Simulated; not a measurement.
# MoWSe2S2 interface cell: levels of theory, part 2 of 2

The task, for MoWSe2S2 interface cell: compare levels of theory; the runs are relaxing the atoms and single point.

DFT PBE+D3(BJ), scalar-relativistic, plane waves, PAW, and further levels as typed in the inputs. The steps go on from the part before.

**5. Single point: r2SCAN**

It takes the final geometry of step 2.

File input.yaml:

```yaml
crystal:
  lattice:
    - [3.28, 0.0, 0.0]
    - [-1.64, 2.8405633244, 0.0]
    - [0.0, 0.0, 25.545]
  atoms:
    - { symbol: S, position: [0.6666666667, 0.3333333333, 0.3169720542] }
    - { symbol: Mo, position: [0.3333333333, 0.6666666667, 0.3767401135] }
    - { symbol: S, position: [0.6666666667, 0.3333333333, 0.4364821044] }
    - { symbol: Se, position: [0.3333333333, 0.6666666667, 0.552776651] }
    - { symbol: W, position: [0.6666666667, 0.3333333333, 0.6187542469] }
    - { symbol: Se, position: [0.3333333333, 0.6666666667, 0.6847692518] }
scf:
  occupations: { method: gaussian, width: 0.01 }
  n_extra_bands: 6
output:
  eigenvalues: true
  write_density: true
  write_potential: true
  elf: true
  volumetric_format: npy
kpoints:
  mp_grid: { grid: [12, 12, 1] }
efield:
  axis: 3
  dipole_correction: true
hamiltonian:
  xc: r2scan
```

Launch:

```
$ dft run input.yaml --threads 4 --pin off --max-ram 11264MiB --backend cpu --events-out ev --progress --plain --runs-dir out
```

What it wrote, cut to the lines that bear on the results:

```text
Warning: RAYON_NUM_THREADS=4 ignored (pool sized by the plan → 4); use --threads N
scf.n_extra_bands = 6 over 36 filled bands (N_el = 72.0): the run solves 42 bands
[...]
Pseudopotentials: kind: paw
Pseudopotential: S, paw, valence charge 6, recommended cutoff 500 eV (meta_gga), S.paw
Pseudopotential: Mo, paw, valence charge 14, recommended cutoff 500 eV (meta_gga), Mo.paw
Pseudopotential: Se, paw, valence charge 16, recommended cutoff 500 eV (meta_gga), Se.paw
Pseudopotential: W, paw, valence charge 14, recommended cutoff 500 eV (meta_gga), W.paw
Functional definition: r2SCAN
[...]
Crystal: 6 atoms, lattice volume = 238.004 Å³
Basis set: ecut = 500 eV, 5943 PW (Γ), exchange–correlation on 96×96×768 points (64 copies of the dense FFT grid, shifted against one another)
Bands: 42, of which v1, the nominal top of the filled ones, is band 36 counted from 1 (35 counted from 0)
Symmetry: 6 space group operations
Space group: P3m1 (ITA 156), of the structure as read, at distance tolerance 6.2e-5 Å
k-points: 19 of 144 (time reversal used)
[...]
SCF iter  10: F=-28137.377756 eV  HF=-28137.377756 eV  |F-HF|=1.26e-8  |Δ(HF+E_count)|=   9.85e-8  Δρ=1.35e-6  dr2=1.18e-8  dr2_τ=6.24e-10  ethr=1.39e-10  p=0.007 e·Å  D=5.55e-3 V/Å  ΔV_dip=-0.14 eV  dr2_dipole=3.74e-9  V_vac-E_F(+/−)=4.99/5.13 eV  ⟨swp⟩=9.8  Hψ=2154  notcnv=0
[...]
WARN: The output density's exchange-correlation potential varies sharply where the density is thin. Do not read a vacuum level from v_tot or v_xc, or from such a field of the output density. On a cell that repeats whose density bears no net charge and no dipole along the vacuum's axis use [...]
SCF converged after 10 iterations
Free energy (F): -28137.377756 eV
[...]
E sigma→0 (E₀):  -28137.377756 eV
Fermi energy:    3.167849 eV
Dipole field:    D = 0.005626 V/Å  (p = 0.007400 e·Å, saw-weighted, corrected)
Work function:   Φ+ = 4.9842 eV   Φ− = 5.1279 eV
Levels:          The Fermi level and band energies are counted from a zero that moves with the ramp; work functions are not
[...]
--- Band table (eV; the first three rows and the last of 19) ---
[...]
```

Wall time 7.5 s (4 threads of Intel Xeon 6975P-C (Granite Rapids), shared host); peak memory 1.1 GiB.

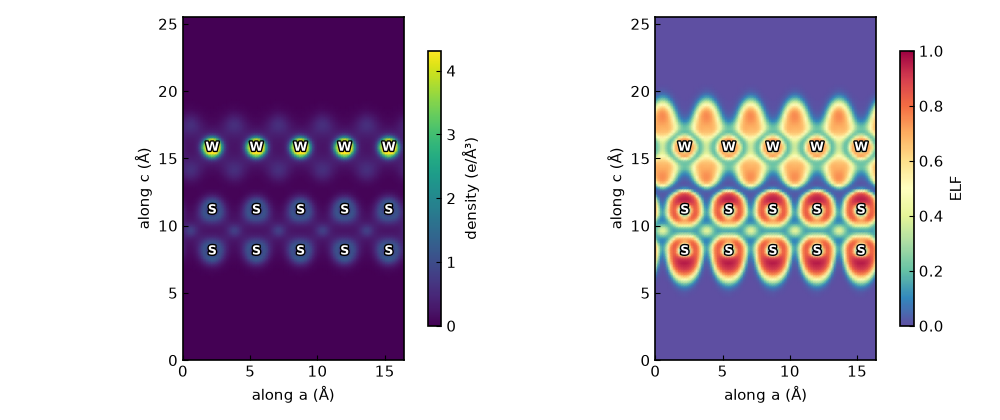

Density (left) and ELF (right) in a lattice plane of the grid's cell (edges 3.28 and 25.55 Å, at 0.333 of the third edge), which holds S and W. Only atoms in the plane are labelled; the density scale stops at 4.31 e/Å³. Both are smooth fields of the valence electrons: close to the nuclei they are not physical.

Outside the cores ELF peaks at 0.96 beside S, off the lines to its neighbours, 0.9 Å from S; 0.90 beside Se, off the lines to its neighbours, 1.1 Å from Se; 0.87 on the S–Mo line, 0.8 Å from S.

**6. Single point: PBE with spin-orbit coupling**

It takes the final geometry of step 2.

Edit input.yaml of step 5 so:

```diff
@@ -17,6 +17,2 @@
   eigenvalues: true
-  write_density: true
-  write_potential: true
-  elf: true
-  volumetric_format: npy
 kpoints:
@@ -27,2 +23,6 @@
 hamiltonian:
-  xc: r2scan
+  xc: pbe
+  pseudopotentials: { kind: paw_fr }
+magnetization:
+  noncollinear: true
+  spin_orbit: true
```

Launch:

```
$ dft run input.yaml --threads 4 --pin off --max-ram 11264MiB --backend cpu --events-out ev --progress --plain --runs-dir out
```

What it wrote, cut to the lines that bear on the results:

```text
Warning: RAYON_NUM_THREADS=4 ignored (pool sized by the plan → 4); use --threads N
scf.n_extra_bands = 6 over 72 filled bands (N_el = 72.0): the run solves 78 bands
[...]
Pseudopotentials: kind: paw_fr
Pseudopotential: S, paw_fr, valence charge 6, recommended cutoff 420 eV (normal), S.paw#standard-fr
Pseudopotential: Mo, paw_fr, valence charge 14, recommended cutoff 420 eV (normal), Mo.paw#standard-fr
Pseudopotential: Se, paw_fr, valence charge 16, recommended cutoff 420 eV (normal), Se.paw#standard-fr
Pseudopotential: W, paw_fr, valence charge 14, recommended cutoff 420 eV (normal), W.paw#standard-fr
[... 1 set-up line as earlier in the session ...]
[...]
non-collinear run that drives no moment, with spin-orbit: no starting moment large enough to seed its density (crystal.atoms[].spin), no starting occupations that ask for one, no magnetisation constraint and no magnetic field, so the semilocal B_xc is pinned to zero
[...]
SCF converged after 12 iterations
Magnetization: |M| = 0.0000 μB,  M = (+0.0000, +0.0000, +0.0000) μB
Absolute magnetization: 0.0000 μB (∫|m|)
  site 0: m = (+0.0000, +0.0000, +0.0000) μB, |m| = 0.0000 μB  (R = 1.00 Å)
  site 1: m = (+0.0000, +0.0000, +0.0000) μB, |m| = 0.0000 μB  (R = 1.00 Å)
  site 2: m = (+0.0000, +0.0000, +0.0000) μB, |m| = 0.0000 μB  (R = 1.00 Å)
  site 3: m = (+0.0000, +0.0000, +0.0000) μB, |m| = 0.0000 μB  (R = 1.05 Å)
  site 4: m = (+0.0000, +0.0000, +0.0000) μB, |m| = 0.0000 μB  (R = 1.05 Å)
  site 5: m = (+0.0000, +0.0000, +0.0000) μB, |m| = 0.0000 μB  (R = 1.05 Å)
Free energy (F): -28113.434060 eV
[...]
E sigma→0 (E₀):  -28113.434060 eV
Fermi energy:    3.398992 eV
Dipole field:    D = 0.006538 V/Å  (p = 0.008599 e·Å, saw-weighted, corrected)
Work function:   Φ+ = 4.7185 eV   Φ− = 4.8855 eV
Levels:          The Fermi level and band energies are counted from a zero that moves with the ramp; work functions are not
[...]
--- Band table (eV; the first three rows and the last of 19) ---
[...]
```

It took 19 s on 4 threads of Intel Xeon 6975P-C (Granite Rapids), shared host; peak memory 2.1 GiB.

**7. Single point: HSE06, no spin, mesh 6×6×1**

It takes the final geometry of step 2.

Edit input.yaml of step 6 so:

```diff
@@ -18,3 +18,3 @@
 kpoints:
-  mp_grid: { grid: [12, 12, 1] }
+  mp_grid: { grid: [6, 6, 1] }
 efield:
@@ -23,6 +23,2 @@
 hamiltonian:
-  xc: pbe
-  pseudopotentials: { kind: paw_fr }
-magnetization:
-  noncollinear: true
-  spin_orbit: true
+  xc: hse06
```

Launch:

```
$ dft run input.yaml --threads 4 --pin off --max-ram 11264MiB --backend cpu --events-out ev --progress --plain --runs-dir out
```

What it wrote, cut to the lines that bear on the results:

```text
Warning: RAYON_NUM_THREADS=4 ignored (pool sized by the plan → 4); use --threads N
scf.n_extra_bands = 6 over 36 filled bands (N_el = 72.0): the run solves 42 bands
[...]
[... 5 set-up lines as earlier in the session ...]
Functional definition: HSE06
[...]
Crystal: 6 atoms, lattice volume = 238.004 Å³
Basis set: ecut = 420 eV, 4729 PW (Γ)
Bands: 42, of which v1, the nominal top of the filled ones, is band 36 counted from 1 (35 counted from 0)
[... 2 set-up lines as earlier in the session ...]
[...]
hybrid outer 2: dexx = +4.805e-6 eV, tail = 1.62e-7 eV, Δε = 2.04e-3 eV (about 1.13e-4 eV left of the loop's levels)
hybrid SCF converged: 2 outer / 16 inner (+10 warm-up), last move |dexx| = 4.81e-6 eV, tail = 1.62e-7 eV
Stability not checked: this state was not tested for a lower state beside it, because the functional holds exact exchange (a hybrid, or Hartree-Fock), whose exchange loop this test does not read (fock_operator; see scf.lower_state_search)
Free energy (F): -28094.228745 eV
Frozen-core exchange: fock
[...]
E sigma→0 (E₀):  -28094.228745 eV
Fermi energy:    3.096845 eV
Dipole field:    D = 0.004231 V/Å  (p = 0.005565 e·Å, saw-weighted, corrected)
Work function:   Φ+ = 5.0741 eV   Φ− = 5.1821 eV
Levels:          The Fermi level and band energies are counted from a zero that moves with the ramp; work functions are not
[...]
--- Band table (eV; the first three rows and the last of 7) ---
[...]
```

Wall time 25 s (4 threads of Intel Xeon 6975P-C (Granite Rapids), shared host); peak memory 3.9 GiB.

**8. Single point: HSE06 with spin-orbit coupling**

It takes the final geometry of step 2.

Edit input.yaml of step 7 so:

```diff
@@ -14,5 +14,9 @@
   occupations: { method: gaussian, width: 0.01 }
-  n_extra_bands: 6
+  n_extra_bands: 8
 output:
   eigenvalues: true
+  write_density: true
+  write_potential: true
+  elf: true
+  volumetric_format: npy
 kpoints:
@@ -24 +28,5 @@
   xc: hse06
+  pseudopotentials: { kind: paw_fr }
+magnetization:
+  noncollinear: true
+  spin_orbit: true
```

Launch:

```
$ dft run input.yaml --threads 4 --pin off --max-ram 11264MiB --backend cpu --events-out ev --progress --plain --runs-dir out
```

What it wrote, cut to the lines that bear on the results:

```text
Warning: efield: disabling space-group detection — the sawtooth potential, wherever it has a slope (no amplitude and no dipole across the cell leave it none), breaks every operation that moves the coordinate along the field axis, and those that it keeps are not imposed on two spinor [...]
Warning: RAYON_NUM_THREADS=4 ignored (pool sized by the plan → 4); use --threads N
scf.n_extra_bands = 8 over 72 filled bands (N_el = 72.0): the run solves 80 bands
[...]
[... 6 set-up lines as earlier in the session ...]
[...]
WARN: The output density's exchange-correlation potential varies sharply where the density is thin. Do not read a vacuum level from v_tot or v_xc, or from such a field of the output density. On a cell that repeats whose density bears no net charge and no dipole along the vacuum's axis use [...]
hybrid SCF converged: 2 outer / 15 inner (+15 warm-up), last move |dexx| = 1.60e-5 eV, tail = 1.74e-7 eV
Magnetization: |M| = 0.0000 μB,  M = (+0.0000, +0.0000, +0.0000) μB
Absolute magnetization: 0.0000 μB (∫|m|)
  site 0: m = (+0.0000, +0.0000, +0.0000) μB, |m| = 0.0000 μB  (R = 1.00 Å)
  site 1: m = (+0.0000, +0.0000, +0.0000) μB, |m| = 0.0000 μB  (R = 1.00 Å)
  site 2: m = (+0.0000, +0.0000, +0.0000) μB, |m| = 0.0000 μB  (R = 1.00 Å)
  site 3: m = (+0.0000, +0.0000, +0.0000) μB, |m| = 0.0000 μB  (R = 1.05 Å)
  site 4: m = (+0.0000, +0.0000, +0.0000) μB, |m| = 0.0000 μB  (R = 1.05 Å)
  site 5: m = (+0.0000, +0.0000, +0.0000) μB, |m| = 0.0000 μB  (R = 1.05 Å)
Free energy (F): -28097.607582 eV
Frozen-core exchange: fock
[...]
E sigma→0 (E₀):  -28097.607582 eV
Fermi energy:    3.237486 eV
Dipole field:    D = 0.004463 V/Å  (p = 0.005870 e·Å, saw-weighted, corrected)
Work function:   Φ+ = 4.9306 eV   Φ− = 5.0446 eV
Levels:          The Fermi level and band energies are counted from a zero that moves with the ramp; work functions are not
[...]
--- Band table (eV; the first three rows and the last of 20) ---
[...]
```

It took 7.5 min on 4 threads of Intel Xeon 6975P-C (Granite Rapids), shared host; peak memory 10 GiB.

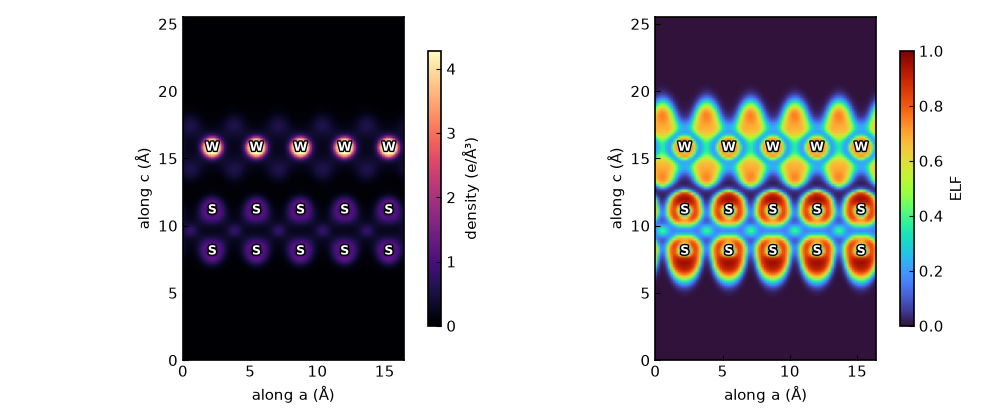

Density (left) and ELF (right) in a lattice plane of the grid's cell (edges 3.28 and 25.55 Å, at 0.333 of the third edge), which holds S and W. Only atoms in the plane are labelled; the density scale stops at 4.28 e/Å³. Both are smooth fields of the valence electrons: close to the nuclei they are not physical.

Maxima of ELF outside the ion cores: 0.96 beside S, off the lines to its neighbours, 0.9 Å from S; 0.90 beside Se, off the lines to its neighbours, 1.1 Å from Se; 0.87 on the S–Mo line, 0.8 Å from S.

**9. The runs side by side**

What follows sums up all 2 parts.

| step | level | k mesh | energy (eV) | gap on the mesh (eV) | time |
| --- | --- | --- | --- | --- | --- |
| 2 | PBE+D3(BJ) | 12×12×1 | -28089.590 | 0.39 | 14 s |
| 3 | LDA | 12×12×1 | -27482.702 | 0.39 | 3.1 s |
| 4 | PBE | 12×12×1 | -28087.327 | 0.39 | 3 s |
| 5 | r2SCAN | 12×12×1 | -28137.378 | 0.44 | 7.5 s |
| 6 | PBE with spin-orbit coupling | 12×12×1 | -28113.434 | 0.21 | 19 s |
| 7 | HSE06 | 6×6×1 | -28094.229 | 0.73 | 25 s |
| 8 | HSE06 with spin-orbit coupling | 6×6×1 | -28097.608 | 0.44 | 7.5 min |

Totals of different systems or levels have different zeros; only balanced differences at one level mean anything.

In words: The rows set the runs side by side; convergence of the settings was not tested in this session.
